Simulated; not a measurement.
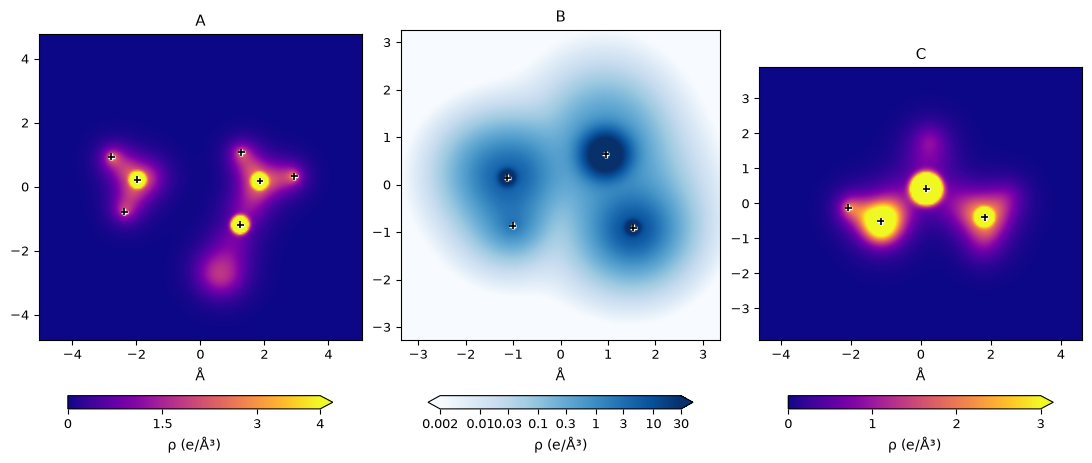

The electron density of 3 systems, each on a plane through atoms (crosses mark nuclei in the plane).

The calculation used RKS PBE0-D4/def2-TZVPP.

System 1: CH₂BClO···CH₄, the plane of atoms B1, C4 and H11. The product side of a reaction path; geometry: PBE0-D4/def2-TZVP.

```yaml
atoms:
  - { symbol: B, position_ang: [0.0922, -1.5814, 0.4671] }
  - { symbol: C, position_ang: [0.7119, 1.6034, -0.8890] }
  - { symbol: O, position_ang: [-0.9930, -1.6379, -0.2916] }
  - { symbol: C, position_ang: [-1.1719, -1.0779, 1.1048] }
  - { symbol: H, position_ang: [0.7328, 1.5782, 0.2010] }
  - { symbol: Cl, position_ang: [1.7549, -1.9874, 0.3446] }
  - { symbol: H, position_ang: [1.6571, 1.2238, -1.2760] }
  - { symbol: H, position_ang: [0.5684, 2.6310, -1.2219] }
  - { symbol: H, position_ang: [-0.1052, 0.9843, -1.2593] }
  - { symbol: H, position_ang: [-1.4455, -0.0271, 1.0960] }
  - { symbol: H, position_ang: [-1.8017, -1.7090, 1.7245] }
```

System 2: GeH₅NO, the plane of atoms N2, Ge1 and O3. The product side of a reaction path; geometry: PBE0-D4/def2-TZVP.

```json
{"atom": "Ge", "x (Å)": "-1.1154", "y (Å)": "0.1263", "z (Å)": "0.0394"}
{"atom": "N", "x (Å)": "1.0118", "y (Å)": "-0.0991", "z (Å)": "-0.0130"}
{"atom": "O", "x (Å)": "-1.4536", "y (Å)": "-0.7630", "z (Å)": "-1.3149"}
{"atom": "H", "x (Å)": "1.0455", "y (Å)": "-0.6733", "z (Å)": "-0.8541"}
{"atom": "H", "x (Å)": "-1.1355", "y (Å)": "1.6792", "z (Å)": "0.0672"}
{"atom": "H", "x (Å)": "-1.3216", "y (Å)": "-0.4070", "z (Å)": "1.4836"}
{"atom": "H", "x (Å)": "1.4236", "y (Å)": "-0.6128", "z (Å)": "0.7585"}
{"atom": "H", "x (Å)": "1.5452", "y (Å)": "0.7498", "z (Å)": "-0.1669"}
```

System 3: CH₅NSi···H₂S, the plane of atoms N3, Si1 and C6. The product side of a reaction path; geometry: PBE0-D4/def2-TZVP.

```xyz
11

Si    0.5655    0.3902    0.3582
S    -0.0802   -1.1371   -1.8661
N     0.1808    1.8750   -0.0975
H     0.8161   -0.4433   -2.5852
H     1.9234   -0.2387    0.3810
C    -0.6256   -0.5463    1.4283
H    -1.0249   -0.1985   -2.0477
H     0.8492    2.4775   -0.5568
H    -0.5281   -1.6263    1.3001
H    -0.4262   -0.3116    2.4779
H    -1.6500   -0.2408    1.2076
```

**Which map belongs to which system?**

Panel A is system 1, CH₂BClO···CH₄: the plane holds B, C and H. C2···B1 (3.52 Å): the density falls to about 0.02 e/Å³ on the way (a weak contact between the two molecules). Panel B is system 2, GeH₅NO: the plane holds Ge, N, O and H. Ge–O (1.66 Å): ρ is about 1.3 e/Å³ halfway. Panel C is system 3, CH₅NSi···H₂S: the plane holds Si, N, C and H. Si–N (1.60 Å): ρ at the midpoint is about 1.4 e/Å³.

Cost: 3 timed runs behind this (PBE0-D4/def2-TZVPP; inputs of 8 to 11 atoms) took 1.6 to 2.8 s of wall time each, on 4 threads of Arm Neoverse V1 or Arm Neoverse V2. Launch command: `dft run in.yaml --threads 4 --pin off --events-out ev --progress --plain --max-ram 9574MiB`. The hosts were shared, so the times are rough. The program was a development build.
